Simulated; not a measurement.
## Hf₂Nb: geometry relaxation (part 1 of 2)

- system: Hf₂Nb (Fd-3m, 6 atoms in the cell)
- method: DFT, PBE, plane waves, PAW, Ueff = 1 eV on Nb d, no spin polarisation

The structure was made by swapping elements on the sites of another compound; it need not be a known phase. Figures and captions count atoms from 1; the log counts them from 0 in places.

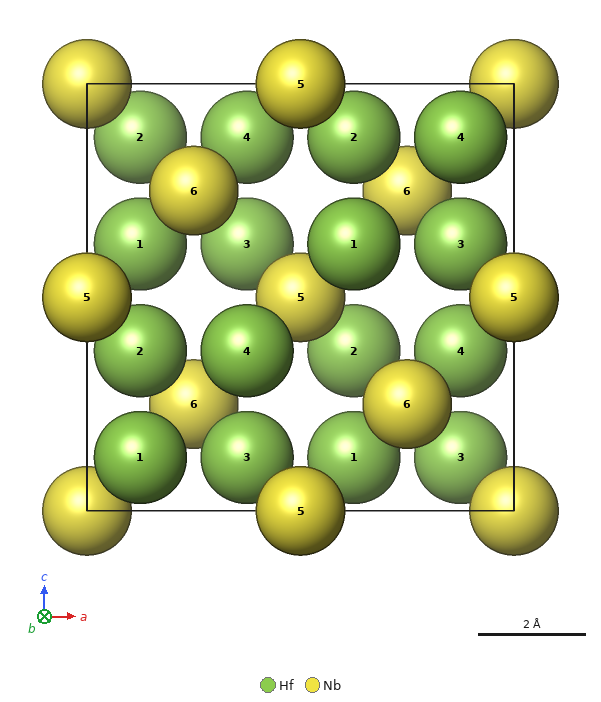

Fig. 1: The input geometry (spheres-only view of the cell 4 times as large as that of the calculation, set on its symmetry axes, along the b axis; atoms are numbered from 1 in the order of the input).

Input file:
```yaml
crystal:
  lattice:
    - [0.0, 3.9997022372, 3.9997022372]
    - [3.9997022372, 0.0, 3.9997022372]
    - [3.9997022372, 3.9997022372, 0.0]
  atoms:
    - { symbol: Hf, position: [0.125, 0.125, 0.125] }
    - { symbol: Hf, position: [0.625, 0.125, 0.125] }
    - { symbol: Hf, position: [0.125, 0.125, 0.625] }
    - { symbol: Hf, position: [0.125, 0.625, 0.125] }
    - { symbol: Nb, position: [0.5, 0.5, 0.5] }
    - { symbol: Nb, position: [0.75, 0.75, 0.75] }
basis:
  ecutwfc: 420
kpoints:
  mp_grid: { grid: [8, 8, 8] }
hamiltonian:
  xc: pbe
  hubbard: { sites: [{ species: Nb, l: d, u_eff: 1.0 }], double_counting: fll }
scf:
  occupations: { method: cold, width: 0.01 }
  eigensolver: { kind: davidson }
output:
  forces: true
  eigenvalues: true
  stress: true
relax:
  adjacent_minimum: "off"
  f_tol: 0.01
  max_steps: 80
  cell: { stress_tol: 0.05 }
```

Machine: 1 thread of Intel Xeon (Granite Rapids), 192 GiB of memory available, shared host.

Command:
```bash
dft run input.yaml --threads 1 --pin off --max-ram 2560MiB --backend cpu --events-out ev --progress --plain --runs-dir out
```

Log:
```
Hf: projections on atomic orbitals take those of the free atom [Kr 4d10] 4f14 5s2 5p6 5d2 6s2, of charge +0.00 (hamiltonian.pseudopotentials.projection_atoms); the dataset's partial waves leave at most 4.9e-5 of an orbital's norm unspanned inside its sphere
Nb: projections on atomic orbitals take those of the free atom [Ar 3d10] 4s2 4p6 4d4 5s1, of charge +0.00 (hamiltonian.pseudopotentials.projection_atoms); the dataset's partial waves leave at most 4.9e-6 of an orbital's norm unspanned inside its sphere
Engine: dft, x86_64-unknown-linux-gnu
Pseudopotentials: kind: paw
Pseudopotential: Hf, paw, valence charge 26, recommended cutoff 420 eV (normal), Hf.paw
Pseudopotential: Nb, paw, valence charge 13, recommended cutoff 420 eV (normal), Nb.paw
Functional definition: PBE
  parameter kappa = 0.804
  parameter beta = 0.06672455060314922
  exchange = pbe_x(kappa = kappa, mu = beta*pi^2/3)
  correlation = pbe_c(beta = beta)
davidson cushion auto → off  (block headroom 13 ≥ Hubbard manifold empty extent 6; pin scf.eigensolver.cushion to override)
Crystal: 6 atoms, lattice volume = 127.971 Å³
Basis set: ecut = 420 eV, 2445 PW (Γ), exchange–correlation on 80×80×80 points (8 copies of the dense FFT grid, shifted against one another)
Bands: 78, of which v1, the nominal top of the filled ones, is band 65 counted from 1 (64 counted from 0)
Symmetry: 48 space group operations
Space group: Fd-3m (ITA 227), of the structure as read, at distance tolerance 5.0e-5 Å
k-points: 29 of 512
Non-local potential: Hf, projectors of the file, l = 0: 3, l = 1: 2, l = 2: 2, l = 3: 3
Non-local potential: Nb, projectors of the file, l = 0: 3, l = 1: 2, l = 2: 2, l = 3: 1
PAW form: soft (Blöchl's): semilocal exchange-correlation on the pseudo side does not see the compensation charge
PAW one-centre angular grid: Hf, 590 points (default); XC on 64 Gauss nodes
PAW one-centre angular grid: Nb, 590 points (default); XC on 64 Gauss nodes
Initial density: superposition of atomic densities (chi_scale 0.1, normalization cell, long waves kept (reshape's long-wave potential 0.00 eV rms))
Initial wavefunctions: pseudopotential atomic-orbital guess
Functional: x = pbe(κ = 0.804, μ = 0.2195149727645171), c = pbe(β = 0.06672455060314922)
iter 1 solved again at ethr=6.83e-2 eV; its pass at ethr=1.00e-1 eV (dr2=8.88e1 eV) is discarded
SCF iter   1: F=—  HF=-71996.820694 eV  |F-HF|=—  |Δ(HF+E_count)|=         —  Δρ=1.36e-1  dr2=8.86e1  ethr=6.83e-2  ⟨swp⟩=2.2  Hψ=10064  notcnv=0
preconditioner: auto → Kerker (q_TF=auto, 2.735 Å⁻¹)  [metal: Δε(μ)=0.004 eV  Ē_g=17.580 eV  σ=0.010 eV  W_gap=0.25  n_scr=58 (ndim 8)  ℏωp=35.7 eV  f_vac=0.000  D(μ)=21.09/eV (n_scr^D=338)]
iter 2 solved again at ethr=2.97e-3 eV; its pass at ethr=6.81e-2 eV (dr2=3.86e0 eV) is discarded
SCF iter   2: F=—  HF=-71984.904032 eV  |F-HF|=—  |Δ(HF+E_count)|=    1.19e1  S|Δr|=    0.00e0  Δρ=3.95e-2  dr2=3.91e0  ethr=2.97e-3  ⟨swp⟩=3.7  Hψ=9962  notcnv=0  defer=9
preconditioner: auto → Resta (q_TF=auto, 2.735 Å⁻¹)  ε∞=5.5  [insulator: Δε(μ)=0.010 eV  Ē_g=16.739 eV  σ=0.010 eV  W_gap=0.63  n_scr=58 (ndim 8)  ℏωp=35.7 eV  f_vac=0.000  D(μ)=11.33/eV (n_scr^D=136)  ε∞_Penn≈5.5]
SCF iter   3: F=—  HF=-71984.465509 eV  |F-HF|=—  |Δ(HF+E_count)|=   4.39e-1  S|Δr|=    0.00e0  Δρ=1.96e-2  dr2=7.60e-1  ethr=2.97e-3  ⟨swp⟩=5.6  Hψ=6331  notcnv=0  defer=2
SCF iter   4: F=—  HF=-71984.481739 eV  |F-HF|=—  |Δ(HF+E_count)|=   1.62e-2  S|Δr|=    0.00e0  Δρ=1.20e-2  dr2=3.23e-1  ethr=5.84e-4  ⟨swp⟩=3.2  Hψ=5393  notcnv=0  defer=2
SCF iter   5: F=—  HF=-71984.438105 eV  |F-HF|=—  |Δ(HF+E_count)|=   4.36e-2  S|Δr|=    0.00e0  Δρ=7.06e-3  dr2=1.63e-1  ethr=2.48e-4  ⟨swp⟩=5.1  Hψ=5824  notcnv=0  defer=5
SCF iter   6: F=—  HF=-71984.419158 eV  |F-HF|=—  |Δ(HF+E_count)|=   1.89e-2  S|Δr|=    0.00e0  Δρ=1.90e-3  dr2=1.22e-2  ethr=1.26e-4  ⟨swp⟩=3.3  Hψ=4896  notcnv=0
SCF iter   7: F=—  HF=-71984.419225 eV  |F-HF|=—  |Δ(HF+E_count)|=   6.69e-5  S|Δr|=    0.00e0  Δρ=8.90e-4  dr2=2.29e-3  ethr=9.41e-6  ⟨swp⟩=6.7  Hψ=6180  notcnv=0  defer=6
SCF iter   8: F=—  HF=-71984.419008 eV  |F-HF|=—  |Δ(HF+E_count)|=   2.16e-4  S|Δr|=    0.00e0  Δρ=3.02e-4  dr2=2.60e-4  ethr=1.76e-6  ⟨swp⟩=3.3  Hψ=4328  notcnv=0  defer=2
SCF iter   9: F=—  HF=-71984.418996 eV  |F-HF|=—  |Δ(HF+E_count)|=   1.19e-5  S|Δr|=    0.00e0  Δρ=6.15e-5  dr2=3.41e-6  ethr=2.00e-7  ⟨swp⟩=5.3  Hψ=4976  notcnv=0  defer=4
SCF iter  10: F=—  HF=-71984.418997 eV  |F-HF|=—  |Δ(HF+E_count)|=   7.45e-7  S|Δr|=    0.00e0  Δρ=1.70e-5  dr2=2.15e-7  ethr=2.62e-9  ⟨swp⟩=5.0  Hψ=6932  notcnv=0
SCF iter  11: F=—  HF=-71984.418997 eV  |F-HF|=—  |Δ(HF+E_count)|=   6.67e-8  S|Δr|=    0.00e0  Δρ=9.23e-6  dr2=3.11e-7  ethr=1.65e-10  ⟨swp⟩=4.1  Hψ=5114  notcnv=0
SCF iter  12: F=-71984.418997 eV  HF=-71984.418997 eV  |F-HF|=3.66e-8  |Δ(HF+E_count)|=   3.34e-8  S|Δr|=    0.00e0  Δρ=3.58e-6  dr2=4.06e-8  ethr=1.65e-10  ⟨swp⟩=2.2  Hψ=4159  notcnv=0
the search or the solves at the SCF's close seem to have found levels that the self-consistency loop had missed (the run counts 1). By its estimate they hold under 1e-12 electrons; where the run keeps them, the occupations were computed again with them
SCF 1 converged in 12 iterations: F = -71984.418997 eV  dr2 = 4.06e-8
  Residual-converged pass: ⟨swp⟩=3.0  Hψ=5289  notcnv=0  max |occ|·‖R‖ = 6.6e-6 eV (tolerance 6.7e-6 eV)  dr2=3.44e-8  dr2_onsite=2.25e-9  max |Δocc| = 2.1e-9
  greatest PAW one-centre occupation: 0.998 electrons in one spin orbital (limit 2), on the Hf atom at site 3 (counted from 0), in its partial waves of l = 0
relax step   1: F+E_penalty+E_count = -71984.41899717 eV  Δ(F+E_penalty+E_count) = +0.000e0 eV  max|allowed force component| = 5.011e-18 eV/Å  Δτ_max = 0.0000 Å  P = +0.156 GPa  Ω = 127.971 Å³  (12 SCF iters, dr2 threshold 1.00e-7 eV, accepted)
Crystal: 6 atoms, lattice volume = 128.400 Å³
Basis set: ecut = 420 eV, 2565 PW (Γ), exchange–correlation on 80×80×80 points (8 copies of the dense FFT grid, shifted against one another)
Initial density: handed on by an earlier stage of this run
Initial wavefunctions: those handed on with the density
iter 1 solved again at ethr=2.72e-6 eV; its pass at ethr=1.00e-1 eV (dr2=3.54e-3 eV) is discarded
SCF iter   1: F=—  HF=-71984.419175 eV  |F-HF|=—  |Δ(HF+E_count)|=         —  Δρ=8.89e-4  dr2=3.76e-3  ethr=2.72e-6  ⟨swp⟩=6.3  Hψ=10736  notcnv=0
preconditioner: auto → Kerker (q_TF=auto, 2.734 Å⁻¹)  [metal: Δε(μ)=0.004 eV  Ē_g=17.070 eV  σ=0.010 eV  W_gap=0.29  n_scr=58 (ndim 8)  ℏωp=35.6 eV  f_vac=0.000  D(μ)=18.90/eV (n_scr^D=306)]
iter 2 solved again at ethr=3.02e-8 eV; its pass at ethr=2.72e-6 eV (dr2=3.93e-5 eV) is discarded
SCF iter   2: F=—  HF=-71984.418837 eV  |F-HF|=—  |Δ(HF+E_count)|=   3.38e-4  S|Δr|=    0.00e0  Δρ=1.90e-4  dr2=4.66e-5  ethr=3.02e-8  ⟨swp⟩=5.3  Hψ=9438  notcnv=0
SCF iter   3: F=—  HF=-71984.418834 eV  |F-HF|=—  |Δ(HF+E_count)|=   2.91e-6  S|Δr|=    0.00e0  Δρ=9.52e-5  dr2=1.32e-5  ethr=3.02e-8  ⟨swp⟩=3.1  Hψ=5098  notcnv=0
SCF iter   4: F=—  HF=-71984.418834 eV  |F-HF|=—  |Δ(HF+E_count)|=   4.31e-7  S|Δr|=    0.00e0  Δρ=4.27e-5  dr2=2.03e-6  ethr=1.02e-8  ⟨swp⟩=3.0  Hψ=5402  notcnv=0
SCF iter   5: F=—  HF=-71984.418833 eV  |F-HF|=—  |Δ(HF+E_count)|=   1.04e-6  S|Δr|=    0.00e0  Δρ=1.30e-5  dr2=5.01e-7  ethr=1.56e-9  ⟨swp⟩=4.0  Hψ=5819  notcnv=0
SCF iter   6: F=—  HF=-71984.418833 eV  |F-HF|=—  |Δ(HF+E_count)|=   5.75e-9  S|Δr|=    0.00e0  Δρ=5.17e-6  dr2=6.83e-8  ethr=3.85e-10  ⟨swp⟩=3.0  Hψ=4289  notcnv=0
SCF iter   7: F=-71984.418833 eV  HF=-71984.418833 eV  |F-HF|=1.76e-9  |Δ(HF+E_count)|=   5.53e-9  S|Δr|=    0.00e0  Δρ=1.11e-6  dr2=2.06e-9  ethr=5.25e-11  ⟨swp⟩=3.0  Hψ=4281  notcnv=0
SCF 2 converged in 7 iterations: F = -71984.418833 eV  dr2 = 2.06e-9
  Residual-converged pass: ⟨swp⟩=3.1  Hψ=4995  notcnv=0  max |occ|·‖R‖ = 5.1e-6 eV (tolerance 5.2e-6 eV)  dr2=1.72e-9  dr2_onsite=9.74e-10  max |Δocc| = 1.4e-9
  greatest PAW one-centre occupation: 0.998 electrons in one spin orbital (limit 2), on the Hf atom at site 0 (counted from 0), in its partial waves of l = 0
relax step   2: F+E_penalty+E_count = -71984.41883330 eV  Δ(F+E_penalty+E_count) = +1.639e-4 eV  max|allowed force component| = 5.397e-18 eV/Å  Δτ_max = 0.0000 Å  P = -0.199 GPa  Ω = 128.400 Å³  energy of the carried Pulay correction = -1.044e-4 eV  (7 SCF iters, dr2 threshold 6.11e-8 eV, rejected (line search))
Crystal: 6 atoms, lattice volume = 128.159 Å³
iter 1 solved again at ethr=2.21e-6 eV; its pass at ethr=1.00e-1 eV (dr2=2.88e-3 eV) is discarded
SCF iter   1: F=—  HF=-71984.419147 eV  |F-HF|=—  |Δ(HF+E_count)|=         —  Δρ=4.86e-4  dr2=1.12e-3  ethr=2.21e-6  ⟨swp⟩=4.7  Hψ=9428  notcnv=0
preconditioner: auto → Resta (q_TF=auto, 2.735 Å⁻¹)  ε∞=5.4  [insulator: Δε(μ)=0.008 eV  Ē_g=17.075 eV  σ=0.010 eV  W_gap=0.53  n_scr=58 (ndim 8)  ℏωp=35.6 eV  f_vac=0.000  D(μ)=15.62/eV (n_scr^D=228)  ε∞_Penn≈5.4]
SCF iter   2: F=—  HF=-71984.419103 eV  |F-HF|=—  |Δ(HF+E_count)|=   4.40e-5  S|Δr|=    0.00e0  Δρ=3.98e-4  dr2=6.68e-4  ethr=8.65e-7  ⟨swp⟩=3.6  Hψ=4558  notcnv=0
preconditioner: auto → Kerker (q_TF=auto, 2.735 Å⁻¹)  [metal: Δε(μ)=0.002 eV  Ē_g=17.070 eV  σ=0.010 eV  W_gap=0.12  n_scr=58 (ndim 8)  ℏωp=35.6 eV  f_vac=0.000  D(μ)=17.20/eV (n_scr^D=258)]
iter 3 solved again at ethr=2.54e-9 eV; its pass at ethr=5.14e-7 eV (dr2=3.30e-6 eV) is discarded
SCF iter   3: F=—  HF=-71984.419043 eV  |F-HF|=—  |Δ(HF+E_count)|=   6.00e-5  S|Δr|=    0.00e0  Δρ=5.56e-5  dr2=3.36e-6  ethr=2.54e-9  ⟨swp⟩=6.0  Hψ=9507  notcnv=0
SCF iter   4: F=—  HF=-71984.419042 eV  |F-HF|=—  |Δ(HF+E_count)|=   3.16e-7  S|Δr|=    0.00e0  Δρ=2.02e-5  dr2=3.76e-7  ethr=2.54e-9  ⟨swp⟩=3.0  Hψ=4445  notcnv=0
SCF iter   5: F=—  HF=-71984.419042 eV  |F-HF|=—  |Δ(HF+E_count)|=   8.74e-8  S|Δr|=    0.00e0  Δρ=5.61e-6  dr2=3.53e-8  ethr=2.89e-10  ⟨swp⟩=3.5  Hψ=5996  notcnv=0
SCF iter   6: F=—  HF=-71984.419042 eV  |F-HF|=—  |Δ(HF+E_count)|=   1.19e-8  S|Δr|=    0.00e0  Δρ=1.23e-6  dr2=1.78e-9  ethr=2.71e-11  ⟨swp⟩=3.3  Hψ=4487  notcnv=0
SCF iter   7: F=—  HF=-71984.419042 eV  |F-HF|=—  |Δ(HF+E_count)|=  5.68e-10  S|Δr|=    0.00e0  Δρ=3.87e-7  dr2=2.28e-10  ethr=2.13e-12 (applied; sched 1.37e-12)  ⟨swp⟩=4.3  Hψ=6133  notcnv=0
SCF iter   8: F=-71984.419042 eV  HF=-71984.419042 eV  |F-HF|=0.00e0  |Δ(HF+E_count)|=  2.91e-11  S|Δr|=    0.00e0  Δρ=1.04e-7  dr2=3.24e-11  ethr=1.38e-12 (applied; sched 1.00e-12)  ⟨swp⟩=2.0  Hψ=4152  notcnv=0
SCF 3 converged in 8 iterations: F = -71984.419042 eV  dr2 = 3.24e-11
  Residual-converged pass: ⟨swp⟩=3.3  Hψ=6027  notcnv=0  max |occ|·‖R‖ = 1.6e-7 eV (tolerance 1.6e-7 eV)  dr2=3.61e-11  dr2_onsite=1.36e-12  max |Δocc| = 7.5e-12
  greatest PAW one-centre occupation: 0.998 electrons in one spin orbital (limit 2), on the Hf atom at site 2 (counted from 0), in its partial waves of l = 0
relax step   3: F+E_penalty+E_count = -71984.41904222 eV  Δ(F+E_penalty+E_count) = -4.504e-5 eV  max|allowed force component| = 4.240e-18 eV/Å  Δτ_max = 0.0000 Å  P = -0.001 GPa  Ω = 128.159 Å³  energy of the carried Pulay correction = -4.586e-5 eV  (8 SCF iters, accepted)
Initial wavefunctions: pseudopotential atomic-orbital guess (no wavefunctions were taken with the density)
iter 1 solved again at ethr=2.08e-5 eV; its pass at ethr=1.00e-1 eV (dr2=2.70e-2 eV) is discarded
SCF iter   1: F=—  HF=-71984.419033 eV  |F-HF|=—  |Δ(HF+E_count)|=         —  Δρ=3.17e-5  dr2=1.67e-6  ethr=2.08e-5  ⟨swp⟩=12.6  Hψ=16238  notcnv=1
eigensolver tolerance schedule: the retry pair's looser diagonalisation over-reported the residual by 16123.30 of it (diagonalisation noise at an unbounded share of the residual, at the tolerance the schedule requests for it); recorded, not acted on — ethr = c·dr2/N_el stays at c = 1.0e-1
preconditioner: auto → Kerker (q_TF=auto, 2.735 Å⁻¹)  [metal: Δε(μ)=0.005 eV  Ē_g=17.074 eV  σ=0.010 eV  W_gap=0.31  n_scr=58 (ndim 8)  ℏωp=35.6 eV  f_vac=0.000  D(μ)=16.64/eV (n_scr^D=258)]
SCF iter   2: F=—  HF=-71984.419085 eV  |F-HF|=—  |Δ(HF+E_count)|=   5.18e-5  S|Δr|=    0.00e0  Δρ=1.66e-5  dr2=8.56e-7  ethr=1.29e-9  ⟨swp⟩=9.7  Hψ=10234  notcnv=0  defer=7
SCF iter   3: F=—  HF=-71984.419085 eV  |F-HF|=—  |Δ(HF+E_count)|=   1.25e-7  S|Δr|=    0.00e0  Δρ=9.79e-6  dr2=1.91e-7  ethr=6.59e-10  ⟨swp⟩=2.7  Hψ=4204  notcnv=0  defer=4
SCF iter   4: F=—  HF=-71984.419085 eV  |F-HF|=—  |Δ(HF+E_count)|=   2.24e-9  S|Δr|=    0.00e0  Δρ=6.72e-6  dr2=7.22e-8  ethr=1.47e-10  ⟨swp⟩=3.1  Hψ=4229  notcnv=0  defer=4
SCF iter   5: F=—  HF=-71984.419085 eV  |F-HF|=—  |Δ(HF+E_count)|=   1.44e-8  S|Δr|=    0.00e0  Δρ=4.05e-6  dr2=3.24e-8  ethr=5.55e-11  ⟨swp⟩=3.3  Hψ=4310  notcnv=0  defer=3
SCF iter   6: F=—  HF=-71984.419085 eV  |F-HF|=—  |Δ(HF+E_count)|=   4.09e-9  S|Δr|=    0.00e0  Δρ=3.08e-6  dr2=1.72e-8  ethr=2.49e-11  ⟨swp⟩=2.9  Hψ=4207  notcnv=0  defer=2
SCF iter   7: F=—  HF=-71984.419085 eV  |F-HF|=—  |Δ(HF+E_count)|=   1.34e-9  S|Δr|=    0.00e0  Δρ=2.03e-6  dr2=7.30e-9  ethr=1.32e-11  ⟨swp⟩=2.7  Hψ=4191  notcnv=0  defer=2
SCF iter   8: F=—  HF=-71984.419085 eV  |F-HF|=—  |Δ(HF+E_count)|=   1.25e-9  S|Δr|=    0.00e0  Δρ=1.06e-6  dr2=1.94e-9  ethr=5.62e-12  ⟨swp⟩=3.8  Hψ=4441  notcnv=0  defer=2
SCF iter   9: F=—  HF=-71984.419085 eV  |F-HF|=—  |Δ(HF+E_count)|=  4.22e-10  S|Δr|=    0.00e0  Δρ=5.04e-7  dr2=5.20e-10  ethr=1.51e-12 (applied; sched 1.50e-12)  ⟨swp⟩=3.9  Hψ=4410  notcnv=0  defer=1
SCF iter  10: F=-71984.419085 eV  HF=-71984.419085 eV  |F-HF|=2.91e-11  |Δ(HF+E_count)|=  1.16e-10  S|Δr|=    0.00e0  Δρ=5.11e-8  dr2=3.02e-12  ethr=1.57e-12 (applied; sched 1.00e-12)  ⟨swp⟩=3.6  Hψ=4268  notcnv=1
SCF 4 converged in 10 iterations: F = -71984.419085 eV  dr2 = 3.02e-12
  Residual-converged pass: ⟨swp⟩=4.0  Hψ=6654  notcnv=0  max |occ|·‖R‖ = 1.5e-7 eV (tolerance 1.6e-7 eV)  dr2=4.66e-13  dr2_onsite=8.62e-13  max |Δocc| = 3.8e-11
relax step   4: F+E_penalty+E_count = -71984.41908498 eV  Δ(F+E_penalty+E_count) = -4.276e-5 eV  max|allowed force component| = 3.469e-18 eV/Å  Δτ_max = 0.0000 Å  P = -0.001 GPa  Ω = 128.159 Å³  stress off target by 8.87e-4 GPa  SCF on the basis re-selected at this cell (its energy is not comparable with the rows above)  (10 SCF iters)
```

Timing: the run behind this (6 atoms in its input) needed 71 s of wall time on one thread of Intel Xeon 6975P-C (Granite Rapids). The machine was shared with other jobs. The program was a development build.
